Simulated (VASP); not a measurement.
# Which band structure is which?

As, Sb and Bi in single layers of one structure, each computed with PBE and spin–orbit coupling in VASP. They differ in one element alone, As, Sb and Bi, which stand in one column of the periodic table. Each panel has its zero at its own valence-band top.

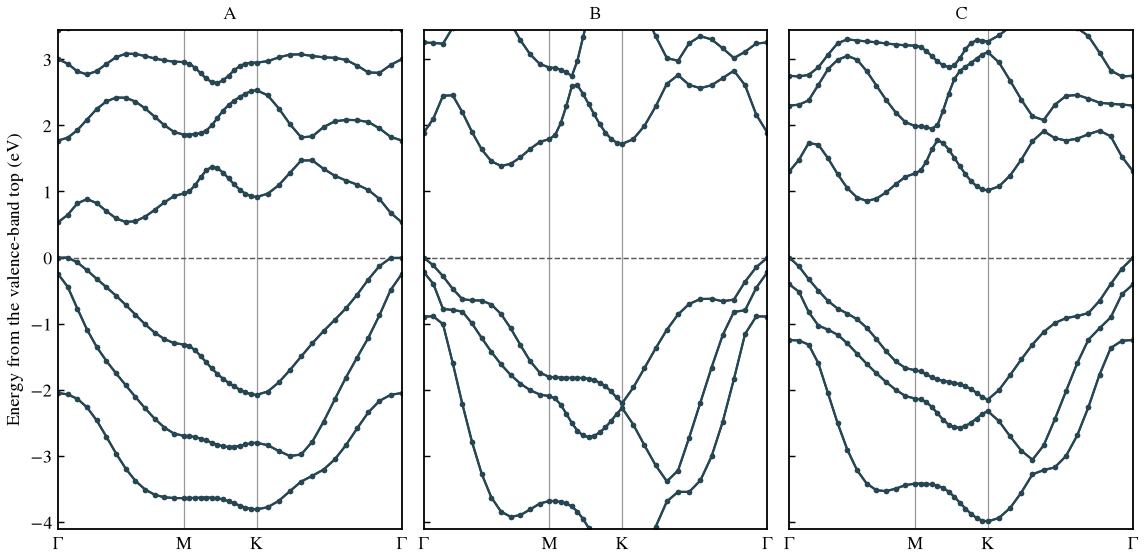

**Which panel shows which compound? The gap falls down the column in these runs.**

A is Bi, B is As and C is Sb.

| compound | a (Å) | gap on the path (eV) | kind | valence top | conduction bottom |
| --- | --- | --- | --- | --- | --- |
| As | 3.57 | 1.39 | indirect | Γ | between M and Γ (about 38 % of the way from M) |
| Sb | 4.06 | 0.86 | indirect | Γ | between M and Γ (about 38 % of the way from M) |
| Bi | 4.28 | 0.53 | nearly direct | between Γ and M (about 8 % of the way from Γ) | Γ |

As is indirect, Sb is indirect and Bi is nearly direct. Spin–orbit coupling is included.

Measured cost of the runs behind these results (VASP, SCF and bands, PBE+D3(BJ), spin-orbit, 2 atoms, cutoff 350 eV), on shared hosts:

| formula | k-mesh | hardware | wall time |
| --- | --- | --- | --- |
| As | 12×12×1 | 4 MPI ranks of Intel Xeon 6975P-C (Granite Rapids) | 39 s |
| Sb | 9×9×1 | 4 MPI ranks of Intel Xeon 6975P-C (Granite Rapids) | 41 s |
| Bi | 9×9×1 | 4 MPI ranks of AMD EPYC 7R43 (Zen 3) | 2.2 min |
